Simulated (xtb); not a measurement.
# GFN1-xTB run of [Si2PNH7]− (SMILES [SiH3]N([SiH3])[PH-])

Aim: the energy change on altering one bond length of [Si2PNH7]− at GFN1-xTB, from 2 runs. 

The results are computed with xtb 6.7.1.

2 further runs of the same task are left out: 2 set aside as unsound or not needed.

### Step 1. Starting point

[Si2PNH7]− has 11 atoms, charge -1, and is taken as a singlet. As SMILES, `[SiH3]N([SiH3])[PH-]`. The coordinates come from a GFN2-xTB relaxation. This is one conformer, not always the lowest.

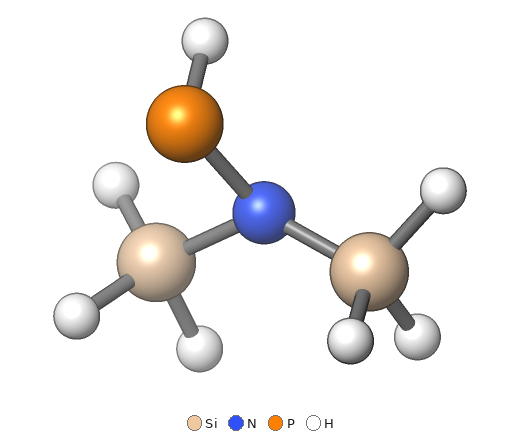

The structure, seen from a chosen angle (silicon light orange, nitrogen blue, phosphorus orange, hydrogen white).

### Step 2. Energy and gradient at GFN1-xTB

File coord:

```
$coord angs
    -0.4480300     1.1965300    -0.8214400  Si
    -0.2183500    -0.2928200     0.0201300  N
     0.7946200    -0.7204400     1.3150600  Si
    -0.1969900    -1.2172600    -1.5058300  P
    -1.8045400     1.2611800    -1.3749400  H
    -0.4342300     2.2511700     0.2601300  H
     0.6239400     1.6320800    -1.7301800  H
     0.4712000    -2.0909100     1.7323600  H
     2.2576600    -0.6687200     1.0917800  H
     0.4959100     0.2201100     2.4091900  H
    -1.5411900    -1.5709200    -1.3962700  H
$end
```

On the command line:

```console
$ xtb coord --gfn1 --chrg -1 --grad --parallel 1 > out.txt
```

The log of the run, cut to the lines that bear on the results:

```text
* xtb version 6.7.1
[...]
[WARNING] Please study the warnings concerning your input carefully
-1- prog_main_parseArguments: The use of '--gfn1' is discouraged, please use '--gfn 1' next time
########################################################################
[...]
          :  # basis functions                  48          :
[...]
          :  # electrons                        26          :
[...]
          :  Hamiltonian                  GFN1-xTB          :
[...]
          :  net charge                         -1          :
          :  unpaired electrons                  0          :
[...]
   *** convergence criteria satisfied after 11 iterations ***
[...]
         ::                     SUMMARY                     ::
         :::::::::::::::::::::::::::::::::::::::::::::::::::::
         :: total energy             -13.567338640137 Eh    ::
         :: gradient norm              0.083579656943 Eh/a0 ::
         :: HOMO-LUMO gap              3.211665379433 eV    ::
         ::.................................................::
         :: SCC energy               -13.659667398782 Eh    ::
         :: -> electrostatic           0.112628211342 Eh    ::
         :: repulsion energy           0.097021523435 Eh    ::
         :: dispersion energy         -0.004692764790 Eh    ::
         :: halogen bond corr.         0.000000000000 Eh    ::
         :: add. restraining           0.000000000000 Eh    ::
         :: total charge              -1.000000000000 e     ::
         :::::::::::::::::::::::::::::::::::::::::::::::::::::
[...]
        13        2.0000           -0.1241012              -3.3770 (HOMO)
        14                         -0.0060747              -0.1653 (LUMO)
[...]
     #   Z sym  total        # sym  WBO       # sym  WBO       # sym  WBO
 ---------------------------------------------------------------------------
     1  14 Si   4.806 --     2 N    1.126     5 H    0.944     7 H    0.940
                             6 H    0.928     4 P    0.694     3 Si   0.145
     2   7 N    3.458 --     3 Si   1.429     1 Si   1.126     4 P    0.834
     3  14 Si   4.603 --     2 N    1.429     8 H    0.946    10 H    0.945
                             9 H    0.940     4 P    0.180     1 Si   0.145
     4  15 P    2.718 --    11 H    0.976     2 N    0.834     1 Si   0.694
                             3 Si   0.180
     5   1 H    0.988 --     1 Si   0.944
     6   1 H    0.978 --     1 Si   0.928
     7   1 H    0.987 --     1 Si   0.940
     8   1 H    0.987 --     3 Si   0.946
     9   1 H    0.984 --     3 Si   0.940
    10   1 H    0.987 --     3 Si   0.945
[...]
          | TOTAL ENERGY              -13.567338640137 Eh   |
          | GRADIENT NORM               0.083579656943 Eh/α |
          | HOMO-LUMO GAP               3.211665379433 eV   |
           -------------------------------------------------
[...]
```

Standard error:

```text
normal termination of xtb
```

Run time: 0.098 s. Hardware: 1 thread of AMD EPYC, shared host.

### Step 3. The distorted shape, same level

File xcontrol:

```
$chrg -1
$spin 0
$end
```

File coord:

```
$coord angs
     0.2302530     1.1642040    -0.5446790  Si
     0.4599330    -0.3251460     0.2968910  N
     1.4729030    -0.7527660     1.5918210  Si
     0.4812930    -1.2495860    -1.2290690  P
    -1.8045400     1.2611800    -1.3749400  H
     0.2440530     2.2188440     0.5368910  H
     1.3022230     1.5997540    -1.4534190  H
     1.1494830    -2.1232360     2.0091210  H
     2.9359430    -0.7010460     1.3685410  H
     1.1741930     0.1877840     2.6859510  H
    -0.8629070    -1.6032460    -1.1195090  H
$end
```

On the command line:

```console
$ xtb --grad --gfn 1 -I xcontrol -- coord > out.txt 2> xtb.err
```

The log of the run, cut to the lines that bear on the results:

```text
* xtb version 6.7.1
[...]
          :  # basis functions                  48          :
[...]
          :  # electrons                        26          :
[...]
          :  Hamiltonian                  GFN1-xTB          :
[...]
          :  net charge                         -1          :
          :  unpaired electrons                  0          :
[...]
   *** convergence criteria satisfied after 11 iterations ***
[...]
         ::                     SUMMARY                     ::
         :::::::::::::::::::::::::::::::::::::::::::::::::::::
         :: total energy             -13.506134680719 Eh    ::
         :: gradient norm              0.109844288157 Eh/a0 ::
         :: HOMO-LUMO gap              2.547751072151 eV    ::
         ::.................................................::
         :: SCC energy               -13.589759369181 Eh    ::
         :: -> electrostatic           0.114285645908 Eh    ::
         :: repulsion energy           0.088476991974 Eh    ::
         :: dispersion energy         -0.004852303512 Eh    ::
         :: halogen bond corr.         0.000000000000 Eh    ::
         :: add. restraining           0.000000000000 Eh    ::
         :: total charge              -1.000000000000 e     ::
         :::::::::::::::::::::::::::::::::::::::::::::::::::::
[...]
        13        2.0000           -0.1342906              -3.6542 (HOMO)
        14                         -0.0406625              -1.1065 (LUMO)
[...]
          | TOTAL ENERGY              -13.506134680719 Eh   |
          | GRADIENT NORM               0.109844288157 Eh/α |
          | HOMO-LUMO GAP               2.547751072151 eV   |
           -------------------------------------------------
[...]
```

Standard error:

```text
normal termination of xtb
```

Run time: 0.11 s. Hardware: 1 thread of AMD EPYC, shared host.

### Step 4. Outcome

Level: GFN1-xTB.

| quantity | value |
| --- | --- |
| first shape: total energy | -13.56734 Eh |
| first shape: HOMO energy | -3.38 eV |
| first shape: LUMO energy | -0.17 eV |
| first shape: HOMO–LUMO gap | 3.21 eV |
| first shape: dispersion energy | -12.32 kJ/mol |
| first shape: largest force on an atom | 3.226 eV/Å |
| distorted shape: total energy | -13.50613 Eh |
| distorted shape: HOMO energy | -3.65 eV |
| distorted shape: LUMO energy | -1.11 eV |
| distorted shape: HOMO–LUMO gap | 2.55 eV |
| distorted shape: dispersion energy | -12.74 kJ/mol |
| distorted shape: largest force on an atom | 3.244 eV/Å |
| energy change with the Si1–H5 bond stretched from 1.467 to 2.200 Å | 1.665 eV |

What this shows: With the Si1–H5 bond stretched from 1.467 to 2.200 Å the energy rises by 1.67 eV (161 kJ/mol). The first shape isn't relaxed at this level, so the change isn't measured from a minimum. The largest force (first shape) is 3.23 eV/Å: the shape isn't a stationary point for this species at this level. Mulliken charges (first shape) run from -0.34 on N2 to +0.14 on Si3.
